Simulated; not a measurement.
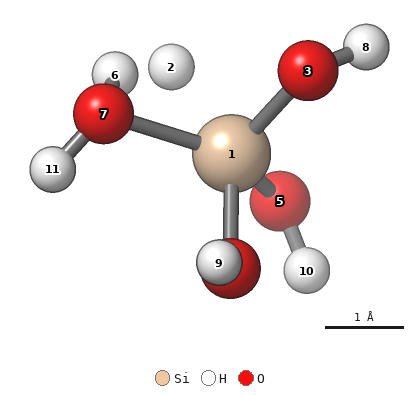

The starting structure (ball-and-stick view, seen at a tilt; atoms are numbered from 1 in the order of the input). Bond lengths as drawn: H–O 0.96 to 1.19 Å and O–Si 1.65 to 1.89 Å.

## Molecular dynamics of SiH6O4 (part 1 of 4)

SiH6O4, computed with RKS PBE0/def2-SVP.

It belongs to a series of runs on one base structure; here: dynamics from the highest image of the converged band. Figures and captions count atoms from 1; the log counts them from 0 in places.

## The input
```yaml
crystal:
  periodic: [false, false, false]
  atoms:
    - { symbol: Si, position_ang: [0.107136, -0.186972, 0.00621] }
    - { symbol: H, position_ang: [1.386353, 0.665022, -0.774539] }
    - { symbol: O, position_ang: [0.802921, -0.352006, 1.495298] }
    - { symbol: O, position_ang: [-1.525797, -0.585379, 0.092689] }
    - { symbol: O, position_ang: [0.504669, -1.375392, -1.094158] }
    - { symbol: H, position_ang: [0.730243, 1.453917, -0.521943] }
    - { symbol: O, position_ang: [-0.275652, 1.658071, 0.082132] }
    - { symbol: H, position_ang: [1.506867, -1.006542, 1.523724] }
    - { symbol: H, position_ang: [-1.994501, -0.170447, 0.823438] }
    - { symbol: H, position_ang: [-0.218014, -2.013234, -1.156699] }
    - { symbol: H, position_ang: [-1.024325, 1.912761, -0.476151] }
basis:
  gaussian: { orbitals: def2-SVP }
hamiltonian:
  xc: pbe0
md:
  timestep: 0.5
  n_steps: 147
  ensemble: nve
  temperature: 100.0
  initial_velocities: maxwell_boltzmann
  seed: 4898
```

Run on 2 threads of Intel Xeon @ 2.80GHz (Skylake/Cascade Lake), 24 GiB of memory available, shared host.

Run as:
```bash
dft run input.yaml --threads 2 --pin off --max-ram 3072MiB --backend cpu --events-out ev --progress --plain --runs-dir out
```

## Output
```
Engine: dft, x86_64-unknown-linux-gnu
Functional definition: PBE0
  parameter a = 0.25
  parameter kappa = 0.804
  parameter beta = 0.06672455060314922
  exchange = (1 - a)*pbe_x(kappa = kappa, mu = beta*pi^2/3) + a*exact_x
  correlation = pbe_c(beta = beta)
1059 factors; integrals over basis functions are off by at most 4.0e-4 eV
mean field evaluation 1: about -16133.3957 eV, gradient 8.2e1 eV
mean field evaluation 2: about -16122.4370 eV, gradient 1.1e2 eV
mean field evaluation 4: about -16144.6569 eV, gradient 3.7e0 eV
mean field evaluation 8: about -16144.6797 eV, gradient 4.9e-2 eV
mean field -16144.67971497 eV, -593.3060362682 hartree, gradient 2.6e-5 eV, S^2 0.000000; 0 other end points of the search recorded, 0 dependent functions left out
the calculation of the forces begins
reference -16144.67973833 eV, -593.3060371268 hartree; 26, 26 occupied and 78, 78 virtual orbitals, 1059 factors
md step     0: t =     0.00 fs  T =   100.0 K  F+E_penalty+E_count = -16144.67971497 eV  E_kin = 0.116334 eV  conserved = -16144.56338097 eV  (24 SCF iters)
these checks for a lower state are left out or cut short: starts, cluster_reference, orbital_swaps, neighbouring_geometries, increment
1059 factors; integrals over basis functions are off by at most 4.0e-4 eV
mean field evaluation 16: about -16144.6770 eV, gradient 7.3e-1 eV
mean field -16144.67711510 eV, -593.3059407246 hartree, gradient 2.2e-5 eV, S^2 0.000000; 0 other end points of the search recorded, 0 dependent functions left out
the calculation of the forces begins
reference -16144.67713844 eV, -593.3059415825 hartree; 26, 26 occupied and 78, 78 virtual orbitals, 1059 factors
md step     1: t =     0.50 fs  T =    97.8 K  F+E_penalty+E_count = -16144.67711510 eV  E_kin = 0.113804 eV  conserved = -16144.56331125 eV  (25 SCF iters)
[... from here on the SCF iterations and repeated set-up lines of each step are left out, up to the last step ...]
md step     2: t =     1.00 fs  T =    92.2 K  F+E_penalty+E_count = -16144.67039423 eV  E_kin = 0.107265 eV  conserved = -16144.56312901 eV  (25 SCF iters)
md step     3: t =     1.50 fs  T =    85.5 K  F+E_penalty+E_count = -16144.66237546 eV  E_kin = 0.099449 eV  conserved = -16144.56292665 eV  (25 SCF iters)
md step     4: t =     2.00 fs  T =    80.3 K  F+E_penalty+E_count = -16144.65617684 eV  E_kin = 0.093364 eV  conserved = -16144.56281253 eV  (26 SCF iters)
md step     5: t =     2.50 fs  T =    78.0 K  F+E_penalty+E_count = -16144.65355804 eV  E_kin = 0.090713 eV  conserved = -16144.56284511 eV  (25 SCF iters)
md step     6: t =     3.00 fs  T =    78.3 K  F+E_penalty+E_count = -16144.65403337 eV  E_kin = 0.091038 eV  conserved = -16144.56299571 eV  (25 SCF iters)
md step     7: t =     3.50 fs  T =    79.2 K  F+E_penalty+E_count = -16144.65529912 eV  E_kin = 0.092129 eV  conserved = -16144.56317058 eV  (26 SCF iters)
md step     8: t =     4.00 fs  T =    78.6 K  F+E_penalty+E_count = -16144.65465957 eV  E_kin = 0.091389 eV  conserved = -16144.56327057 eV  (25 SCF iters)
md step     9: t =     4.50 fs  T =    75.0 K  F+E_penalty+E_count = -16144.65055166 eV  E_kin = 0.087306 eV  conserved = -16144.56324563 eV  (25 SCF iters)
md step    10: t =     5.00 fs  T =    69.0 K  F+E_penalty+E_count = -16144.64333886 eV  E_kin = 0.080226 eV  conserved = -16144.56311239 eV  (25 SCF iters)
md step    11: t =     5.50 fs  T =    62.0 K  F+E_penalty+E_count = -16144.63507266 eV  E_kin = 0.072134 eV  conserved = -16144.56293843 eV  (26 SCF iters)
md step    12: t =     6.00 fs  T =    56.4 K  F+E_penalty+E_count = -16144.62844877 eV  E_kin = 0.065641 eV  conserved = -16144.56280791 eV  (25 SCF iters)
md step    13: t =     6.50 fs  T =    53.9 K  F+E_penalty+E_count = -16144.62549371 eV  E_kin = 0.062710 eV  conserved = -16144.56278393 eV  (25 SCF iters)
md step    14: t =     7.00 fs  T =    54.8 K  F+E_penalty+E_count = -16144.62657851 eV  E_kin = 0.063698 eV  conserved = -16144.56288062 eV  (25 SCF iters)
md step    15: t =     7.50 fs  T =    57.7 K  F+E_penalty+E_count = -16144.63019850 eV  E_kin = 0.067142 eV  conserved = -16144.56305636 eV  (25 SCF iters)
md step    16: t =     8.00 fs  T =    60.5 K  F+E_penalty+E_count = -16144.63362547 eV  E_kin = 0.070394 eV  conserved = -16144.56323122 eV  (26 SCF iters)
md step    17: t =     8.50 fs  T =    60.9 K  F+E_penalty+E_count = -16144.63415787 eV  E_kin = 0.070836 eV  conserved = -16144.56332148 eV  (25 SCF iters)
md step    18: t =     9.00 fs  T =    57.7 K  F+E_penalty+E_count = -16144.63042429 eV  E_kin = 0.067146 eV  conserved = -16144.56327815 eV  (25 SCF iters)
md step    19: t =     9.50 fs  T =    51.6 K  F+E_penalty+E_count = -16144.62312989 eV  E_kin = 0.060014 eV  conserved = -16144.56311560 eV  (25 SCF iters)
md step    20: t =    10.00 fs  T =    44.6 K  F+E_penalty+E_count = -16144.61481036 eV  E_kin = 0.051897 eV  conserved = -16144.56291332 eV  (26 SCF iters)
md step    21: t =    10.50 fs  T =    39.4 K  F+E_penalty+E_count = -16144.60859173 eV  E_kin = 0.045812 eV  conserved = -16144.56277929 eV  (22 SCF iters)
md step    22: t =    11.00 fs  T =    37.6 K  F+E_penalty+E_count = -16144.60653785 eV  E_kin = 0.043751 eV  conserved = -16144.56278682 eV  (22 SCF iters)
md step    23: t =    11.50 fs  T =    39.2 K  F+E_penalty+E_count = -16144.60853793 eV  E_kin = 0.045611 eV  conserved = -16144.56292710 eV  (22 SCF iters)
md step    24: t =    12.00 fs  T =    42.4 K  F+E_penalty+E_count = -16144.61243717 eV  E_kin = 0.049321 eV  conserved = -16144.56311583 eV  (25 SCF iters)
md step    25: t =    12.50 fs  T =    44.8 K  F+E_penalty+E_count = -16144.61531777 eV  E_kin = 0.052070 eV  conserved = -16144.56324795 eV  (25 SCF iters)
md step    26: t =    13.00 fs  T =    44.6 K  F+E_penalty+E_count = -16144.61511428 eV  E_kin = 0.051857 eV  conserved = -16144.56325765 eV  (26 SCF iters)
md step    27: t =    13.50 fs  T =    41.7 K  F+E_penalty+E_count = -16144.61164064 eV  E_kin = 0.048493 eV  conserved = -16144.56314811 eV  (25 SCF iters)
md step    28: t =    14.00 fs  T =    37.5 K  F+E_penalty+E_count = -16144.60656236 eV  E_kin = 0.043581 eV  conserved = -16144.56298135 eV  (25 SCF iters)
md step    29: t =    14.50 fs  T =    34.0 K  F+E_penalty+E_count = -16144.60244799 eV  E_kin = 0.039605 eV  conserved = -16144.56284320 eV  (22 SCF iters)
md step    30: t =    15.00 fs  T =    33.2 K  F+E_penalty+E_count = -16144.60143515 eV  E_kin = 0.038633 eV  conserved = -16144.56280243 eV  (23 SCF iters)
md step    31: t =    15.50 fs  T =    35.5 K  F+E_penalty+E_count = -16144.60415389 eV  E_kin = 0.041273 eV  conserved = -16144.56288045 eV  (23 SCF iters)
md step    32: t =    16.00 fs  T =    39.8 K  F+E_penalty+E_count = -16144.60938772 eV  E_kin = 0.046345 eV  conserved = -16144.56304321 eV  (25 SCF iters)
md step    33: t =    16.50 fs  T =    44.2 K  F+E_penalty+E_count = -16144.61460511 eV  E_kin = 0.051388 eV  conserved = -16144.56321676 eV  (25 SCF iters)
md step    34: t =    17.00 fs  T =    46.2 K  F+E_penalty+E_count = -16144.61711754 eV  E_kin = 0.053799 eV  conserved = -16144.56331889 eV  (25 SCF iters)
md step    35: t =    17.50 fs  T =    44.8 K  F+E_penalty+E_count = -16144.61536396 eV  E_kin = 0.052069 eV  conserved = -16144.56329496 eV  (25 SCF iters)
md step    36: t =    18.00 fs  T =    40.1 K  F+E_penalty+E_count = -16144.60975042 eV  E_kin = 0.046603 eV  conserved = -16144.56314721 eV  (25 SCF iters)
md step    37: t =    18.50 fs  T =    34.1 K  F+E_penalty+E_count = -16144.60259149 eV  E_kin = 0.039648 eV  conserved = -16144.56294325 eV  (25 SCF iters)
md step    38: t =    19.00 fs  T =    29.4 K  F+E_penalty+E_count = -16144.59704712 eV  E_kin = 0.034259 eV  conserved = -16144.56278854 eV  (26 SCF iters)
md step    39: t =    19.50 fs  T =    28.1 K  F+E_penalty+E_count = -16144.59549958 eV  E_kin = 0.032732 eV  conserved = -16144.56276749 eV  (22 SCF iters)
md step    40: t =    20.00 fs  T =    30.4 K  F+E_penalty+E_count = -16144.59827322 eV  E_kin = 0.035385 eV  conserved = -16144.56288812 eV  (24 SCF iters)
md step    41: t =    20.50 fs  T =    34.8 K  F+E_penalty+E_count = -16144.60351644 eV  E_kin = 0.040441 eV  conserved = -16144.56307547 eV  (25 SCF iters)
md step    42: t =    21.00 fs  T =    38.8 K  F+E_penalty+E_count = -16144.60834162 eV  E_kin = 0.045121 eV  conserved = -16144.56322022 eV  (26 SCF iters)
md step    43: t =    21.50 fs  T =    40.6 K  F+E_penalty+E_count = -16144.61049692 eV  E_kin = 0.047252 eV  conserved = -16144.56324465 eV  (25 SCF iters)
md step    44: t =    22.00 fs  T =    39.9 K  F+E_penalty+E_count = -16144.60957481 eV  E_kin = 0.046434 eV  conserved = -16144.56314067 eV  (25 SCF iters)
md step    45: t =    22.50 fs  T =    38.0 K  F+E_penalty+E_count = -16144.60715706 eV  E_kin = 0.044191 eV  conserved = -16144.56296570 eV  (25 SCF iters)
md step    46: t =    23.00 fs  T =    37.1 K  F+E_penalty+E_count = -16144.60594210 eV  E_kin = 0.043135 eV  conserved = -16144.56280725 eV  (26 SCF iters)
md step    47: t =    23.50 fs  T =    39.2 K  F+E_penalty+E_count = -16144.60838951 eV  E_kin = 0.045650 eV  conserved = -16144.56273930 eV  (25 SCF iters)
md step    48: t =    24.00 fs  T =    45.4 K  F+E_penalty+E_count = -16144.61556526 eV  E_kin = 0.052776 eV  conserved = -16144.56278922 eV  (26 SCF iters)
md step    49: t =    24.50 fs  T =    54.8 K  F+E_penalty+E_count = -16144.62670744 eV  E_kin = 0.063779 eV  conserved = -16144.56292875 eV  (26 SCF iters)
md step    50: t =    25.00 fs  T =    65.8 K  F+E_penalty+E_count = -16144.63966533 eV  E_kin = 0.076577 eV  conserved = -16144.56308876 eV  (25 SCF iters)
md step    51: t =    25.50 fs  T =    76.3 K  F+E_penalty+E_count = -16144.65198646 eV  E_kin = 0.088798 eV  conserved = -16144.56318871 eV  (25 SCF iters)
md step    52: t =    26.00 fs  T =    85.1 K  F+E_penalty+E_count = -16144.66218210 eV  E_kin = 0.099011 eV  conserved = -16144.56317118 eV  (24 SCF iters)
md step    53: t =    26.50 fs  T =    92.5 K  F+E_penalty+E_count = -16144.67062201 eV  E_kin = 0.107591 eV  conserved = -16144.56303078 eV  (25 SCF iters)
md step    54: t =    27.00 fs  T =   100.4 K  F+E_penalty+E_count = -16144.67959558 eV  E_kin = 0.116767 eV  conserved = -16144.56282849 eV  (25 SCF iters)
md step    55: t =    27.50 fs  T =   111.5 K  F+E_penalty+E_count = -16144.69236144 eV  E_kin = 0.129693 eV  conserved = -16144.56266821 eV  (25 SCF iters)
md step    56: t =    28.00 fs  T =   128.0 K  F+E_penalty+E_count = -16144.71155574 eV  E_kin = 0.148916 eV  conserved = -16144.56263989 eV  (24 SCF iters)
md step    57: t =    28.50 fs  T =   150.5 K  F+E_penalty+E_count = -16144.73783968 eV  E_kin = 0.175081 eV  conserved = -16144.56275836 eV  (24 SCF iters)
md step    58: t =    29.00 fs  T =   177.7 K  F+E_penalty+E_count = -16144.76968541 eV  E_kin = 0.206737 eV  conserved = -16144.56294868 eV  (24 SCF iters)
md step    59: t =    29.50 fs  T =   207.5 K  F+E_penalty+E_count = -16144.80450553 eV  E_kin = 0.241412 eV  conserved = -16144.56309362 eV  (25 SCF iters)
md step    60: t =    30.00 fs  T =   238.4 K  F+E_penalty+E_count = -16144.84041772 eV  E_kin = 0.277311 eV  conserved = -16144.56310692 eV  (25 SCF iters)
md step    61: t =    30.50 fs  T =   270.4 K  F+E_penalty+E_count = -16144.87753209 eV  E_kin = 0.314547 eV  conserved = -16144.56298498 eV  (25 SCF iters)
md step    62: t =    31.00 fs  T =   305.3 K  F+E_penalty+E_count = -16144.91798411 eV  E_kin = 0.355178 eV  conserved = -16144.56280654 eV  (24 SCF iters)
md step    63: t =    31.50 fs  T =   345.6 K  F+E_penalty+E_count = -16144.96470766 eV  E_kin = 0.402020 eV  conserved = -16144.56268746 eV  (25 SCF iters)
md step    64: t =    32.00 fs  T =   392.8 K  F+E_penalty+E_count = -16145.01965215 eV  E_kin = 0.456938 eV  conserved = -16144.56271374 eV  (25 SCF iters)
md step    65: t =    32.50 fs  T =   446.6 K  F+E_penalty+E_count = -16145.08245782 eV  E_kin = 0.519564 eV  conserved = -16144.56289424 eV  (25 SCF iters)
md step    66: t =    33.00 fs  T =   504.7 K  F+E_penalty+E_count = -16145.15031856 eV  E_kin = 0.587159 eV  conserved = -16144.56315938 eV  (24 SCF iters)
md step    67: t =    33.50 fs  T =   563.6 K  F+E_penalty+E_count = -16145.21906346 eV  E_kin = 0.655663 eV  conserved = -16144.56340082 eV  (24 SCF iters)
md step    68: t =    34.00 fs  T =   620.0 K  F+E_penalty+E_count = -16145.28484901 eV  E_kin = 0.721324 eV  conserved = -16144.56352515 eV  (25 SCF iters)
md step    69: t =    34.50 fs  T =   672.3 K  F+E_penalty+E_count = -16145.34563854 eV  E_kin = 0.782146 eV  conserved = -16144.56349209 eV  (24 SCF iters)
md step    70: t =    35.00 fs  T =   720.8 K  F+E_penalty+E_count = -16145.40185001 eV  E_kin = 0.838519 eV  conserved = -16144.56333130 eV  (24 SCF iters)
md step    71: t =    35.50 fs  T =   767.4 K  F+E_penalty+E_count = -16145.45589805 eV  E_kin = 0.892763 eV  conserved = -16144.56313537 eV  (24 SCF iters)
md step    72: t =    36.00 fs  T =   814.7 K  F+E_penalty+E_count = -16145.51074938 eV  E_kin = 0.947724 eV  conserved = -16144.56302493 eV  (24 SCF iters)
md step    73: t =    36.50 fs  T =   863.9 K  F+E_penalty+E_count = -16145.56807225 eV  E_kin = 1.004988 eV  conserved = -16144.56308468 eV  (24 SCF iters)
md step    74: t =    37.00 fs  T =   914.3 K  F+E_penalty+E_count = -16145.62696585 eV  E_kin = 1.063664 eV  conserved = -16144.56330229 eV  (24 SCF iters)
md step    75: t =    37.50 fs  T =   963.3 K  F+E_penalty+E_count = -16145.68417511 eV  E_kin = 1.120616 eV  conserved = -16144.56355911 eV  (24 SCF iters)
md step    76: t =    38.00 fs  T =  1007.6 K  F+E_penalty+E_count = -16145.73588888 eV  E_kin = 1.172190 eV  conserved = -16144.56369900 eV  (24 SCF iters)
md step    77: t =    38.50 fs  T =  1045.6 K  F+E_penalty+E_count = -16145.78007290 eV  E_kin = 1.216436 eV  conserved = -16144.56363641 eV  (24 SCF iters)
md step    78: t =    39.00 fs  T =  1078.2 K  F+E_penalty+E_count = -16145.81772201 eV  E_kin = 1.254297 eV  conserved = -16144.56342535 eV  (24 SCF iters)
md step    79: t =    39.50 fs  T =  1107.9 K  F+E_penalty+E_count = -16145.85205148 eV  E_kin = 1.288834 eV  conserved = -16144.56321756 eV  (24 SCF iters)
md step    80: t =    40.00 fs  T =  1137.3 K  F+E_penalty+E_count = -16145.88623767 eV  E_kin = 1.323095 eV  conserved = -16144.56314264 eV  (24 SCF iters)
md step    81: t =    40.50 fs  T =  1167.5 K  F+E_penalty+E_count = -16145.92147274 eV  E_kin = 1.358254 eV  conserved = -16144.56321826 eV  (25 SCF iters)
md step    82: t =    41.00 fs  T =  1197.7 K  F+E_penalty+E_count = -16145.95665602 eV  E_kin = 1.393289 eV  conserved = -16144.56336736 eV  (24 SCF iters)
md step    83: t =    41.50 fs  T =  1225.8 K  F+E_penalty+E_count = -16145.98950774 eV  E_kin = 1.426007 eV  conserved = -16144.56350046 eV  (24 SCF iters)
md step    84: t =    42.00 fs  T =  1250.2 K  F+E_penalty+E_count = -16146.01794529 eV  E_kin = 1.454377 eV  conserved = -16144.56356863 eV  (24 SCF iters)
md step    85: t =    42.50 fs  T =  1269.9 K  F+E_penalty+E_count = -16146.04089518 eV  E_kin = 1.477332 eV  conserved = -16144.56356323 eV  (24 SCF iters)
md step    86: t =    43.00 fs  T =  1285.1 K  F+E_penalty+E_count = -16146.05846641 eV  E_kin = 1.494968 eV  conserved = -16144.56349791 eV  (24 SCF iters)
md step    87: t =    43.50 fs  T =  1296.6 K  F+E_penalty+E_count = -16146.07173504 eV  E_kin = 1.508336 eV  conserved = -16144.56339886 eV  (24 SCF iters)
md step    88: t =    44.00 fs  T =  1305.7 K  F+E_penalty+E_count = -16146.08230013 eV  E_kin = 1.518995 eV  conserved = -16144.56330518 eV  (24 SCF iters)
md step    89: t =    44.50 fs  T =  1313.8 K  F+E_penalty+E_count = -16146.09165261 eV  E_kin = 1.528393 eV  conserved = -16144.56325923 eV  (24 SCF iters)
md step    90: t =    45.00 fs  T =  1321.4 K  F+E_penalty+E_count = -16146.10053442 eV  E_kin = 1.537255 eV  conserved = -16144.56327911 eV  (24 SCF iters)
md step    91: t =    45.50 fs  T =  1328.4 K  F+E_penalty+E_count = -16146.10869532 eV  E_kin = 1.545360 eV  conserved = -16144.56333532 eV  (24 SCF iters)
md step    92: t =    46.00 fs  T =  1334.1 K  F+E_penalty+E_count = -16146.11535203 eV  E_kin = 1.551983 eV  conserved = -16144.56336854 eV  (24 SCF iters)
md step    93: t =    46.50 fs  T =  1338.1 K  F+E_penalty+E_count = -16146.12005236 eV  E_kin = 1.556705 eV  conserved = -16144.56334759 eV  (24 SCF iters)
```

Cost: the PBE0/def2-SVP dynamics run behind this (11 atoms in its input) took 6.1 min of wall time on 2 threads of Intel Xeon at 2.8 GHz (Skylake/Cascade Lake). The machine was shared with other jobs. The program was a development build.
